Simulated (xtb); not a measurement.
# C3H6N2 (SMILES C=NCC=N) at 3 levels

We compute a comparison of 3 runs (GFN2-xTB, GFN0-xTB, GFN1-xTB) of C3H6N2. 

Program for the calculation: xtb 6.7.1.

## 1. The structure to begin with

C3H6N2 has 11 atoms, charge 0, and is taken as a singlet. As SMILES, `C=NCC=N`. The N5–H11 distance was set to 1.323 Å, away from the relaxed value.

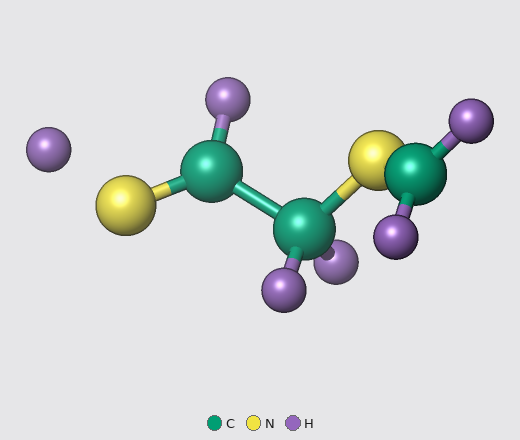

Viewed from a chosen angle; carbon teal, nitrogen yellow, hydrogen purple.

## 2. Energy and gradient at GFN2-xTB (run 1)

struc.xyz reads:

```xyz
11

C     -1.01334    -0.38948     2.02567
N      0.03732    -0.11410     1.40703
C      0.32098    -0.74827     0.15204
C      0.56580     0.30076    -0.88989
N      0.08677     0.16741    -2.03891
H     -1.19960     0.10584     2.96706
H     -1.76586    -1.10645     1.68025
H     -0.46392    -1.43935    -0.18895
H      1.25852    -1.30364     0.28144
H      1.16849     1.14566    -0.53419
H      0.36434     1.13922    -2.89234
```

The run is started by

```bash
$ xtb struc.xyz --gfn 2 --grad > struc.out 2> xtb.err
```

Log:

```text
* xtb version 6.7.1
[...]
          :  # basis functions                  26          :
[...]
          :  # electrons                        28          :
[...]
          :  Hamiltonian                  GFN2-xTB          :
[...]
          :  net charge                          0          :
          :  unpaired electrons                  0          :
[...]
   *** convergence criteria satisfied after 11 iterations ***
[...]
         ::                     SUMMARY                     ::
         :::::::::::::::::::::::::::::::::::::::::::::::::::::
         :: total energy             -15.215953613075 Eh    ::
         :: gradient norm              0.108613948865 Eh/a0 ::
         :: HOMO-LUMO gap              3.650697659398 eV    ::
         ::.................................................::
         :: SCC energy               -15.424727586692 Eh    ::
         :: -> isotropic ES            0.013399854054 Eh    ::
         :: -> anisotropic ES          0.003361329222 Eh    ::
         :: -> anisotropic XC          0.024645049618 Eh    ::
         :: -> dispersion             -0.005301554270 Eh    ::
         :: repulsion energy           0.208773973616 Eh    ::
         :: add. restraining           0.000000000000 Eh    ::
         :: total charge              -0.000000000000 e     ::
         :::::::::::::::::::::::::::::::::::::::::::::::::::::
[...]
        14        2.0000           -0.3874242             -10.5424 (HOMO)
        15                         -0.2532636              -6.8917 (LUMO)
[...]
     #   Z          covCN         q      C6AA      α(0)
     1   6 C        2.800     0.037    27.156     8.537
     2   7 N        1.825    -0.199    26.143     7.576
     3   6 C        3.780     0.014    20.370     6.430
     4   6 C        2.818     0.099    25.790     8.321
     5   7 N        1.480    -0.256    26.281     7.436
     6   1 H        0.926     0.056     2.245     2.343
     7   1 H        0.924     0.018     2.765     2.600
     8   1 H        0.923     0.044     2.394     2.419
     9   1 H        0.924     0.073     2.055     2.242
    10   1 H        0.924     0.027     2.628     2.535
    11   1 H        0.562     0.087     2.495     2.622
[...]
     #   Z sym  total        # sym  WBO       # sym  WBO       # sym  WBO
 ---------------------------------------------------------------------------
     1   6 C    3.964 --     2 N    1.975     6 H    0.966     7 H    0.950
     2   7 N    3.086 --     1 C    1.975     3 C    1.023
     3   6 C    3.987 --     2 N    1.023     4 C    0.989     8 H    0.958
                             9 H    0.927
     4   6 C    3.965 --     5 N    1.987     3 C    0.989    10 H    0.945
     5   7 N    3.019 --     4 C    1.987    11 H    0.935
     6   1 H    0.997 --     1 C    0.966
     7   1 H    1.000 --     1 C    0.950
     8   1 H    0.998 --     3 C    0.958
     9   1 H    0.995 --     3 C    0.927
    10   1 H    0.999 --     4 C    0.945
    11   1 H    0.987 --     5 N    0.935
 ---------------------------------------------------------------------------
[...]
molecular dipole:
                 x           y           z       tot (Debye)
 q only:        0.054      -0.109       0.329
   full:        0.020      -0.056       0.449       1.151
molecular quadrupole (traceless):
[...]
          | TOTAL ENERGY              -15.215953613075 Eh   |
          | GRADIENT NORM               0.108613948865 Eh/α |
          | HOMO-LUMO GAP               3.650697659398 eV   |
           -------------------------------------------------
[...]
```

Standard error:

```text
normal termination of xtb
```

Wall time 0.025 s (1 thread of Intel Xeon 6975P-C (Granite Rapids), shared host).

## 3. Energy and gradient at GFN0-xTB (run 2)

geom.xyz reads:

```xyz
11
start
C     -1.013336    -0.389477     2.025673
N      0.037324    -0.114097     1.407033
C      0.320984    -0.748267     0.152043
C      0.565804     0.300763    -0.889887
N      0.086774     0.167413    -2.038907
H     -1.199596     0.105843     2.967063
H     -1.765856    -1.106447     1.680253
H     -0.463916    -1.439347    -0.188947
H      1.258524    -1.303637     0.281443
H      1.168494     1.145663    -0.534187
H      0.364340     1.139220    -2.892340
```

The run is started by

```bash
$ xtb --grad -c 0 --gfn 0 -- geom.xyz > geom.out 2> xtb.err
```

Log:

```text
* xtb version 6.7.1
[...]
          :  # basis functions                  32          :
[...]
          :  # electrons                        28          :
[...]
 Zeroth order Hamiltonian       ...        0 min,  0.000 sec ( 10.559%)
[...]
         ::                     SUMMARY                     ::
         :::::::::::::::::::::::::::::::::::::::::::::::::::::
         :: total energy             -15.494464290399 Eh    ::
         :: gradient norm              0.100857309542 Eh/a0 ::
         :: HOMO-LUMO gap              4.254555903305 eV    ::
         ::.................................................::
         :: H0 energy                -15.558817022767 Eh    ::
         :: repulsion energy           0.211698411402 Eh    ::
         :: electrostat energy        -0.110326108637 Eh    ::
         :: -> Gsolv                   0.000000000000 Eh    ::
         ::    -> Gsasa                0.000000000000 Eh    ::
         ::    -> Gshift               0.000000000000 Eh    ::
         :: dispersion energy         -0.002569939179 Eh    ::
         :: short-range corr.         -0.034449631218 Eh    ::
         :: add. restraining           0.000000000000 Eh    ::
         :: total charge               0.000000000000 e     ::
         :::::::::::::::::::::::::::::::::::::::::::::::::::::
[...]
        14        2.0000           -0.4406337             -11.9903 (HOMO)
        15                         -0.2842816              -7.7357 (LUMO)
[...]
     #   Z          covCN         q      C6AA      α(0)
     1   6 C        2.800     0.193    25.209     8.199
     2   7 N        1.825    -0.711    41.655     9.599
     3   6 C        3.780     0.246    18.858     6.261
     4   6 C        2.818     0.330    22.601     7.765
     5   7 N        1.480    -0.820    44.219     9.668
     6   1 H        0.926     0.113     1.672     2.022
     7   1 H        0.924     0.075     2.032     2.229
     8   1 H        0.923     0.091     1.873     2.140
     9   1 H        0.924     0.074     2.045     2.236
    10   1 H        0.924     0.086     1.916     2.165
    11   1 H        0.562     0.323     0.841     1.522
[...]
     #   Z sym  total        # sym  WBO       # sym  WBO       # sym  WBO
 ---------------------------------------------------------------------------
     1   6 C    3.915 --     2 N    1.928     6 H    0.972     7 H    0.959
     2   7 N    2.980 --     1 C    1.928     3 C    0.984
     3   6 C    3.958 --     4 C    0.991     2 N    0.984     8 H    0.960
                             9 H    0.941
     4   6 C    3.874 --     5 N    1.891     3 C    0.991    10 H    0.956
     5   7 N    2.913 --     4 C    1.891    11 H    0.953
     6   1 H    1.007 --     1 C    0.972
     7   1 H    0.982 --     1 C    0.959
     8   1 H    0.976 --     3 C    0.960
     9   1 H    0.999 --     3 C    0.941
    10   1 H    0.987 --     4 C    0.956
    11   1 H    1.001 --     5 N    0.953
 ---------------------------------------------------------------------------
[...]
          | TOTAL ENERGY              -15.494464290399 Eh   |
          | GRADIENT NORM               0.100857309542 Eh/α |
          | HOMO-LUMO GAP               4.254555903305 eV   |
           -------------------------------------------------
[...]
```

Standard error:

```text
normal termination of xtb
```

Wall time 0.025 s (1 thread of Intel Xeon 6975P-C (Granite Rapids), shared host).

## 4. Energy and forces at GFN1-xTB (run 3)

coord reads:

```
$coord
     -1.914927512224     -0.736004861841      3.827967188049  c
      0.070532137876     -0.215612081641      2.658907018311  n
      0.606571850387     -1.414019698095      0.287319629166  c
      1.069214600218      0.568359698421     -1.681642711865  c
      0.163979094738      0.316364719702     -3.852975823582  n
     -2.266907900197      0.200014282209      5.606936464511  h
     -3.336984215527     -2.090881801414      3.175217990081  h
     -0.876674184832     -2.719971628302     -0.357058082070  h
      2.378265681269     -2.463516895929      0.531850189693  h
      2.208133638268      2.164989301117     -1.009467129335  h
      0.688502816246      2.152813795696     -5.465730459300  h
$end
```

The run is started by

```bash
$ xtb coord --grad --gfn1 > xtb.out
```

Log:

```text
* xtb version 6.7.1
[...]
[WARNING] Please study the warnings concerning your input carefully
-1- prog_main_parseArguments: The use of '--gfn1' is discouraged, please use '--gfn 1' next time
########################################################################
[...]
          :  # basis functions                  32          :
[...]
          :  # electrons                        28          :
[...]
          :  Hamiltonian                  GFN1-xTB          :
[...]
          :  net charge                          0          :
          :  unpaired electrons                  0          :
[...]
   *** convergence criteria satisfied after 10 iterations ***
[...]
         ::                     SUMMARY                     ::
         :::::::::::::::::::::::::::::::::::::::::::::::::::::
         :: total energy             -15.852084920286 Eh    ::
         :: gradient norm              0.136948082212 Eh/a0 ::
         :: HOMO-LUMO gap              4.218623658845 eV    ::
         ::.................................................::
         :: SCC energy               -16.049696844804 Eh    ::
         :: -> electrostatic           0.030030834221 Eh    ::
         :: repulsion energy           0.200903941493 Eh    ::
         :: dispersion energy         -0.003292016976 Eh    ::
         :: halogen bond corr.         0.000000000000 Eh    ::
         :: add. restraining           0.000000000000 Eh    ::
         :: total charge              -0.000000000000 e     ::
         :::::::::::::::::::::::::::::::::::::::::::::::::::::
[...]
        14        2.0000           -0.4238535             -11.5336 (HOMO)
        15                         -0.2688220              -7.3150 (LUMO)
[...]
     #   Z sym  total        # sym  WBO       # sym  WBO       # sym  WBO
 ---------------------------------------------------------------------------
     1   6 c    3.966 --     2 n    1.964     6 h    0.976     7 h    0.962
     2   7 n    3.047 --     1 c    1.964     3 c    0.994
     3   6 c    3.976 --     4 c    0.994     2 n    0.994     8 h    0.966
                             9 h    0.943
     4   6 c    3.965 --     5 n    1.969     3 c    0.994    10 h    0.959
     5   7 n    3.000 --     4 c    1.969    11 h    0.946
     6   1 h    1.024 --     1 c    0.976
     7   1 h    1.005 --     1 c    0.962
     8   1 h    1.008 --     3 c    0.966
     9   1 h    1.020 --     3 c    0.943
    10   1 h    1.006 --     4 c    0.959
    11   1 h    0.995 --     5 n    0.946
 ---------------------------------------------------------------------------
[...]
          | TOTAL ENERGY              -15.852084920286 Eh   |
          | GRADIENT NORM               0.136948082212 Eh/α |
          | HOMO-LUMO GAP               4.218623658845 eV   |
           -------------------------------------------------
[...]
```

Standard error:

```text
normal termination of xtb
```

It took 0.041 s on 1 thread of Intel Xeon 6975P-C (Granite Rapids), shared host.

## 5. The series

```csv
run,level,energy (Eh),dipole moment (D),HOMO energy (eV),LUMO energy (eV),wall time
1,GFN2-xTB,-15.215954,1.15,-10.54,-6.89,0.025 s
2,GFN0-xTB,-15.494464,2.60,-11.99,-7.74,0.025 s
3,GFN1-xTB,-15.852085,0.75,-11.53,-7.32,0.041 s
```

## 6. Summary of results

| quantity | value |
| --- | --- |
| run 3: total energy | -15.85208 Eh |
| run 3: dipole moment | 0.75 D |
| run 3: HOMO energy | -11.53 eV |
| run 3: LUMO energy | -7.32 eV |
| run 3: HOMO–LUMO gap | 4.22 eV |
| run 3: dispersion energy | -8.64 kJ/mol |
| run 3: largest force on an atom | 5.025 eV/Å |

In words: The dipole moment (its size) runs from 0.75 D (GFN1-xTB) to 2.60 D (GFN0-xTB). The HOMO–LUMO gap runs from 3.65 eV (GFN2-xTB) to 4.25 eV (GFN0-xTB). Force-field and semi-empirical energies have zeros of their own, so their totals don't compare. All runs together took 0.091 s, the longest 0.041 s.
